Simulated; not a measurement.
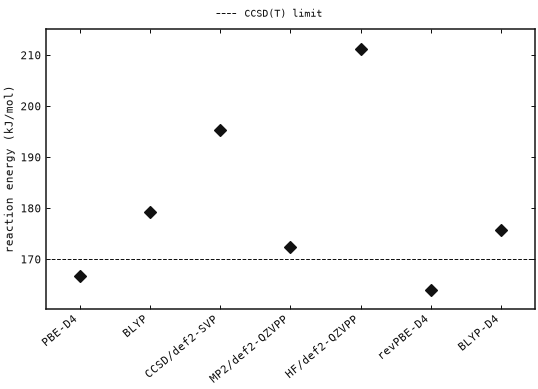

Electronic reaction energy of CH₄BFO (COBF) + ZnH₂ ([ZnH2]) → CH₅BOZn (CO[BH][ZnH]) + HF (F) (SMILES in brackets) at several levels (functionals in def2-TZVPP unless a basis is named), isolated molecules at PBE0-D4 triple-zeta geometries, minima by their frequencies, no zero-point or thermal terms. The line is frozen-core CCSD(T) at the basis limit (MP2 extrapolated from triple and quadruple zeta, plus CCSD(T) less MP2 in a smaller set). Choice of cores on heavy atoms: Zn/Cu 3s3p. No dispersion term is added to BLYP. The distance of CCSD/def2-SVP and MP2/def2-QZVPP to the limit includes basis error. The limit lies 6.7 kJ/mol from CCSD(T)/def2-TZVPP, so the line itself is uncertain by a part of that.

Question: What do zero-point energy and temperature add?

Answer: Zero-point change 1.6 kJ/mol; at 298.15 K and 1 bar the CCSD(T) limit plus thermal terms gives an enthalpy of reaction of 174.1 and a free energy of 172.1 kJ/mol (harmonic PBE0-D4 modes, ideal gas).

Question: What range do the values span, the line included?

Answer: From 164.0 kJ/mol (revPBE-D4) to 211.2 kJ/mol (HF/def2-QZVPP).

Caveats: no scalar relativity up to krypton; one conformer of each flexible molecule.
